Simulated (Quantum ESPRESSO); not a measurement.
**The (110) face of zinc-blende GaP (10-atom slab): surface electronic structure**

Wanted: the bands by layer, the work function or ionisation potential, and valence spectra of the (110) face of zinc-blende GaP (10-atom slab).

Calculated with Quantum ESPRESSO 7.5; DFT, PBEsol, plane waves, ultrasoft GBRV pseudopotentials, scalar-relativistic.

**1. Starting point**

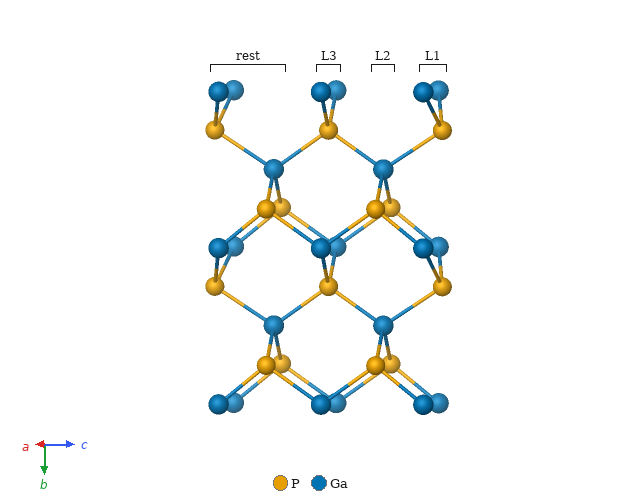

Start, viewed from the side, with the c axis across the page; phosphorus orange, gallium blue. 1×2×1 cells are drawn. Some periodic images of atoms are drawn too.

The cell holds 10 atoms: 5 P and 5 Ga. Its edges and angles: a = 3.854 Å, b = 5.451 Å, c = 22.009 Å, α = 90.0°, β = 90.0°, γ = 90.0°. It derives from GaP. How the cell was made: stoichiometric; both faces alike; atomic planes: 5. Regions: L1, 2 atoms (1 Ga and 1 P); L2, 2 atoms (1 Ga and 1 P); L3, 2 atoms (1 Ga and 1 P); rest, 4 atoms (2 Ga and 2 P). Vacuum lies along c.

**2. Relaxation**

Levels and vacuum steps follow bond lengths, so the atoms are relaxed first. 2 atoms are held to stand for the bulk.

The input, relax.in:

```
&control
  calculation = 'relax'
  prefix = 'pes'
  outdir = './tmp'
  pseudo_dir = './pp'
  tprnfor = .true.
  nstep = 45
  forc_conv_thr = 0.00117
/
&system
  ibrav = 0
  nat = 10
  ntyp = 2
  ecutwfc = 40.0
  ecutrho = 200.0
  occupations = 'smearing'
  nbnd = 70
  smearing = 'fd'
  degauss = 0.00147
/
&electrons
  conv_thr = 6e-08
  mixing_beta = 0.3
  electron_maxstep = 120
  mixing_mode = 'local-TF'
/
&ions
/
ATOMIC_SPECIES
P 30.9738 p_pbesol_v1.5.uspp.F.UPF
Ga 69.7230 ga_pbesol_v1.4.uspp.F.UPF
CELL_PARAMETERS angstrom
 3.854439064 0.000000000 0.000000000
 0.000000000 5.451000000 0.000000000
 0.000000000 0.000000000 22.008878129
ATOMIC_POSITIONS crystal
P 0.500000000 0.250000000 0.681946533
Ga 0.000000000 0.000000000 0.663772049
Ga 0.500000000 0.500000000 0.587565551
P 0.000000000 0.750000000 0.587565551
Ga 0.000000000 0.000000000 0.500000000 0 0 0
P 0.500000000 0.250000000 0.500000000 0 0 0
Ga 0.500000000 0.500000000 0.412434449
P 0.000000000 0.750000000 0.412434449
Ga 0.000000000 0.000000000 0.336227951
P 0.500000000 0.250000000 0.318053467
K_POINTS automatic
6 4 1 0 0 0
```

Started as:

```sh
$ OMP_NUM_THREADS=1 mpirun -n 4 pw.x -nk 2 -in relax.in > relax.out
```

What it wrote:

```text
Program PWSCF v.7.5 starts

     This program is part of the open-source Quantum ESPRESSO suite
     for quantum simulation of materials; please cite
         "P. Giannozzi et al., J. Phys.:Condens. Matter 21 395502 (2009);
         "P. Giannozzi et al., J. Phys.:Condens. Matter 29 465901 (2017);
         "P. Giannozzi et al., J. Chem. Phys. 152 154105 (2020);
          URL
     in publications or presentations arising from this work. More details at

     Parallel version (MPI & OpenMP), running on       4 processor cores
     Number of MPI processes:                 4
     Threads/MPI process:                     1

     MPI processes distributed on     1 nodes
     502851 MiB available memory on the printing compute node when the environment starts

     Current dimensions of program PWSCF are:
     Max number of different atomic species (ntypx) = 10
     Max number of k-points (npk) =  40000
     Max angular momentum in pseudopotentials (lmaxx) =  4
     Message from routine setup:
     using ibrav=0 with symmetry is DISCOURAGED, use correct ibrav instead

     K-points division:     npool     =       2
     R & G space division:  proc/nbgrp/npool/nimage =       2
     Subspace diagonalization in iterative solution of the eigenvalue problem:
     a serial algorithm will be used

     Parallelization info
     --------------------
     sticks:   dense  smooth     PW     G-vecs:    dense   smooth      PW
     Min         603     476    138                74622    53350    8474
     Max         604     477    139                74623    53353    8485
     Sum        1207     953    277               149245   106703   16959

     Using Slab Decomposition

     bravais-lattice index     =            0
     lattice parameter (alat)  =       7.2838  a.u.
     unit-cell volume          =    3120.5552 (a.u.)^3
     number of atoms/cell      =           10
     number of atomic types    =            2
     number of electrons       =       120.00
     number of Kohn-Sham states=           70
     kinetic-energy cutoff     =      40.0000  Ry
     charge density cutoff     =     200.0000  Ry
     scf convergence threshold =      6.0E-08
     mixing beta               =       0.3000
     number of iterations used =            8  local-TF  mixing
     energy convergence thresh.=      1.0E-04
     force convergence thresh. =      1.2E-03
     Exchange-correlation= SLA  PW   PSX  PSC
                           (   1   4  10   8   0   0   0)
     nstep                     =           45

     celldm(1)=   7.283834  celldm(2)=   0.000000  celldm(3)=   0.000000
     celldm(4)=   0.000000  celldm(5)=   0.000000  celldm(6)=   0.000000

     crystal axes: (cart. coord. in units of alat)
               a(1) = (   1.000000   0.000000   0.000000 )
[...]
k = 0.3333 0.1768 0.0000 ( 13308 PWs)   bands (ev):

[...]
k = 0.3333-0.3536 0.0000 ( 13294 PWs)   bands (ev):

[...]
k =-0.5000 0.0000 0.0000 ( 13322 PWs)   bands (ev):

[...]
k =-0.5000 0.1768 0.0000 ( 13312 PWs)   bands (ev):

[...]
3.2346   3.2859   3.9639   4.1016   4.9753   5.3048

          k =-0.5000-0.3536 0.0000 ( 13316 PWs)   bands (ev):

[...]
-5.8775  -5.8019  -3.0248  -2.9505  -2.7487  -2.3560  -1.6976  -1.5566
    -1.4677  -1.1772  -0.4216  -0.2594   1.6557   2.7878   2.9749   3.4595
     3.8674   4.3511   4.5057   4.6213   5.1303   5.1344

     the Fermi energy is     0.7164 ev

!    total energy              =   -2152.47362412 Ry
[...]
smearing contrib. (-TS)   =      -0.00000000 Ry
     internal energy E=F+TS    =   -2152.47362412 Ry

     The total energy is F=E-TS. E is the sum of the following terms:
     one-electron contribution =   -7812.00663190 Ry
     hartree contribution      =    3915.04700497 Ry
     xc contribution           =    -269.20910777 Ry
     ewald contribution        =    2013.69511058 Ry

     convergence has been achieved in  12 iterations

[...]
Forces acting on atoms (cartesian axes, Ry/au):

[...]
atom    9 type  2   force =     0.00000000   -0.00219698    0.00069573
     atom   10 type  1   force =     0.00000000    0.00455516    0.00129180

     Total force =     0.011080     Total SCF correction =     0.000301
     Energy error            =      2.2E-04 Ry
     Gradient error          =      4.6E-03 Ry/Bohr

     number of scf cycles    =  14
     number of bfgs steps    =  13

     energy             old  =   -2152.4734014423 Ry
     energy             new  =   -2152.4736241192 Ry

     CASE: energy            _new < energy            _old

     new trust radius        =       0.0293224347 bohr
     new conv_thr            =       0.0000000013 Ry

ATOMIC_POSITIONS (crystal)
[...]
Ga               0.0000000000        0.0000000000        0.5000000000    0   0   0
P                0.5000000000        0.2500000000        0.5000000000    0   0   0
[...]
Ga              -0.0000000000        0.0598738208        0.3451904208
P                0.5000000000        0.2638440161        0.3159683645

     XML data file
     NEW-OLD atomic charge density approx. for the potential

[...]
per-process dynamical memory:   137.7 Mb

     Self-consistent Calculation

[...]
total energy              =   -2152.47409980 Ry
     estimated scf accuracy    <       0.00157981 Ry

     iteration #  2     ecut=    40.00 Ry     beta= 0.30
     Davidson diagonalization with overlap
     ethr =  1.32E-06,  avg # of iterations =  1.1

     negative rho (up, down):  3.702E-04 0.000E+00

     total cpu time spent up to now is     1124.0 secs

     total energy              =   -2152.47382024 Ry
     estimated scf accuracy    <       0.00110818 Ry

     iteration #  3     ecut=    40.00 Ry     beta= 0.30
     Davidson diagonalization with overlap
     ethr =  9.23E-07,  avg # of iterations =  2.0

     negative rho (up, down):  3.376E-04 0.000E+00

     total cpu time spent up to now is     1129.7 secs

     total energy
```

It took 26 min on 4 MPI ranks of Arm Neoverse V2, shared host.

The run was cut off at the time limit before the relaxation met all its tests.

(Part 1 of 5 ends here.)

[Logs are printed without paths, hosts, clocks, repeated set-up lines and the standing remarks that a program may print on its own settings, such as how far it seeks lower states.]

[Hosts, paths, dates, database ids (printed as entryN), source tags and the programs' standing remarks are cut or masked in the printed files.]

[Maps of the electrostatic potential energy from the unnamed code leave out the sawtooth potential of an applied field or a dipole correction, so their vacuum need not be flat; work functions include it.]
